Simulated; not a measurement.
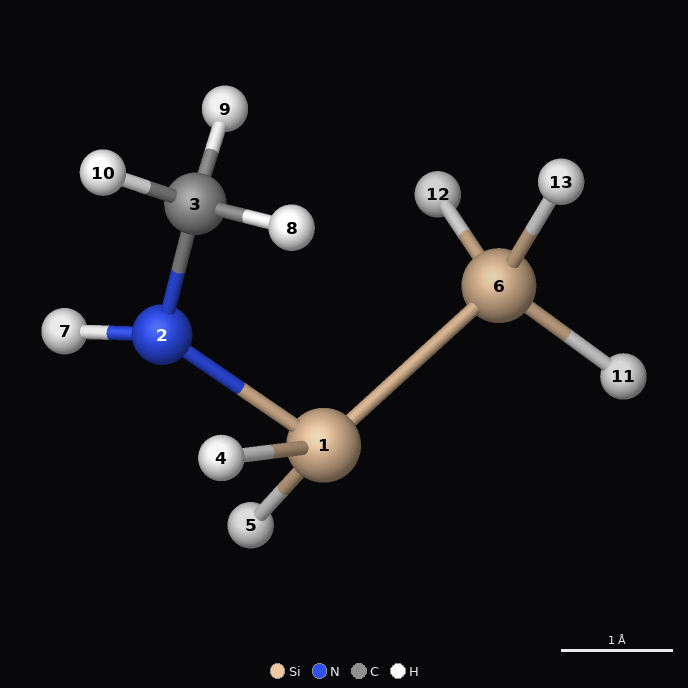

Orthographic view with a scale bar. The geometry was computed by a saddle-point search with PBE0-D4/def2-TZVP.

Write Cartesian coordinates in Å in the frame of the picture: x to the right, y up, z towards the viewer, origin at the mean of the atomic positions.

```xyz
13
CH9NSi2
Si   0.17  -1.35  -0.22
N   -1.28  -0.35   0.45
C   -0.98   0.83   1.22
H   -0.75  -1.46   1.09
H   -0.49  -2.07  -1.36
Si   1.75   0.09  -1.20
H   -2.16  -0.32  -0.05
H   -0.12   0.61   1.86
H   -0.72   1.69   0.59
H   -1.82   1.11   1.87
H    2.88  -0.73  -1.74
H    1.20   0.92  -2.32
H    2.31   1.03  -0.19
```

The run behind this (13 atoms in its input) took 33 s of wall time on 4 threads of Intel Xeon at 2.5 GHz. The host was shared, and the program was a development build.
